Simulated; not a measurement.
# C₆H₃ClTi: what the fields show

The calculation's input:

```
crystal:
  periodic: [false, false, false]
  atoms:
    - {symbol: C, position_ang: [-0.507877, 0.438973, 2.894878]}
    - {symbol: C, position_ang: [-0.558813, 0.313629, 1.674944]}
    - {symbol: C, position_ang: [0.558916, 1.515971, -1.111280]}
    - {symbol: C, position_ang: [1.291349, 2.375539, -1.592152]}
    - {symbol: C, position_ang: [0.170198, -1.676435, -0.767690]}
    - {symbol: C, position_ang: [0.665702, -2.766253, -1.038469]}
    - {symbol: Cl, position_ang: [-2.631852, 0.272782, -1.051288]}
    - {symbol: Ti, position_ang: [-0.602972, 0.105402, -0.309353]}
    - {symbol: H, position_ang: [-0.461543, 0.548814, 3.965761]}
    - {symbol: H, position_ang: [1.935589, 3.129510, -2.013447]}
    - {symbol: H, position_ang: [1.102039, -3.722530, -1.275431]}
basis:
  gaussian:
    orbitals: def2-SVPD
hamiltonian:
  xc: {name: PBE0}
output: {forces: true, orbitals: {seedname: orbitals}}
```

Run with:

```sh
dft run input.yaml --threads 2 --pin off --max-ram 6090MiB --events-out events.jsonl --progress --plain --runs-dir runs
```

Geometry: PBE0-D4/def2-SVP.

These are results of isolated molecule in a Gaussian basis; Kohn-Sham density functional theory, functional PBE0, not measurements.

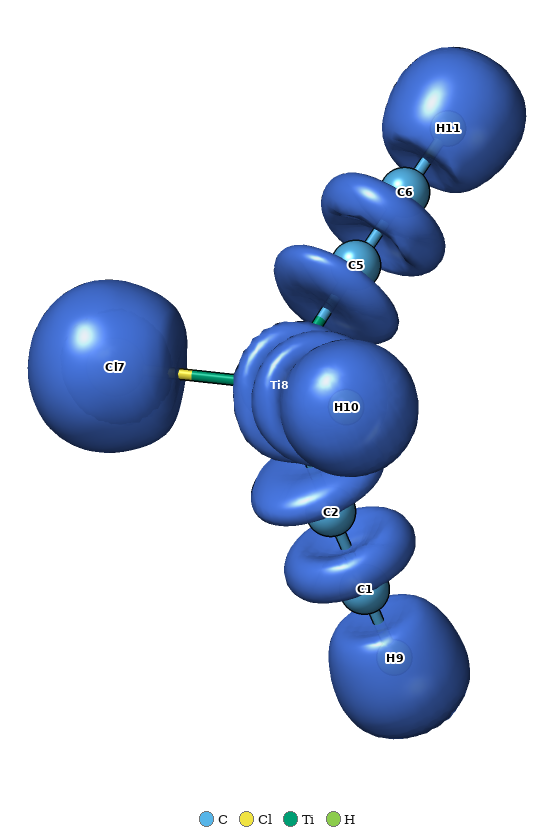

Figure 1. Isosurface of the electron localisation function at 0.8 (blue), seen at an oblique angle. Core shells and regions of very low density are left out.

### What do the ELF domains correspond to?

The ELF exceeds this value in three regions between bonded C–C atoms (shared pairs), three regions around hydrogen nuclei, three lobes of the valence shell of C pointing towards Ti (polar bonds) and one region wrapped around Cl (its valence shell). Along the contacts the grid gives the following. C–C (1.23 Å): the ELF peaks at about 0.90 between the atoms; a multiple bond. C–Ti (2.00 Å): the ELF peaks at about 0.95 in the valence shell of C, 0.6 Å from its nucleus, and is about 0.45 at the midpoint.

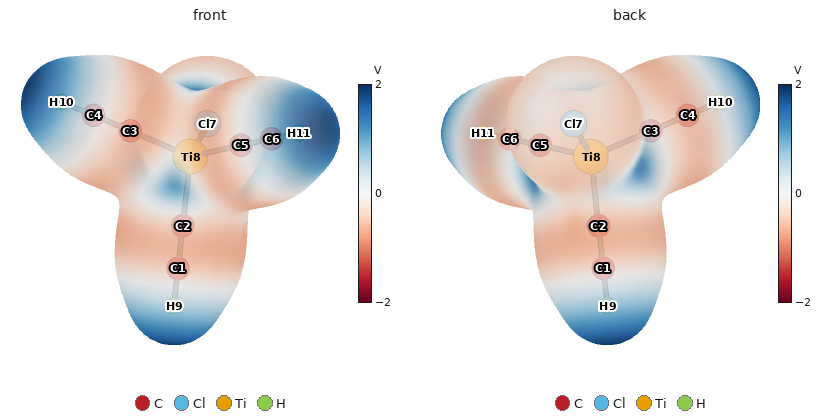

Figure 2. The molecular electrostatic potential painted on the density surface at 0.002 e/bohr³, seen from the front and from behind; red is negative and blue positive.

### Describe the electrostatic potential map.

The most negative region (about −0.7 V) lies over the C atoms, the most positive (about +1.9 V) over H9, H10 and H11.

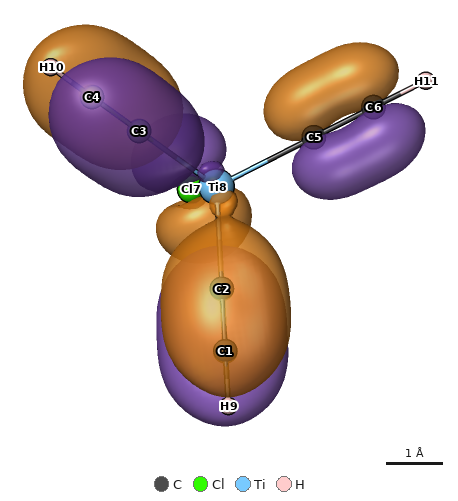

Figure 3. The HOMO−1 at ±0.06 Å⁻³ᐟ² (orange and purple are the two phases), seen at a tilt.

### What is the character of this orbital?

It lies mainly on C1 (about 20 %), C4 (about 20 %), C2 (about 20 %), C3 (about 20 %) and Cl7 (about 5 %). It is one of a degenerate set, so its orientation is arbitrary. Its energy is −8.41 eV.

Cost: the run behind this (11 atoms in its input) took 14 s of wall time on 2 threads of Arm Neoverse V2. The host was shared with other jobs. The program was a development build.
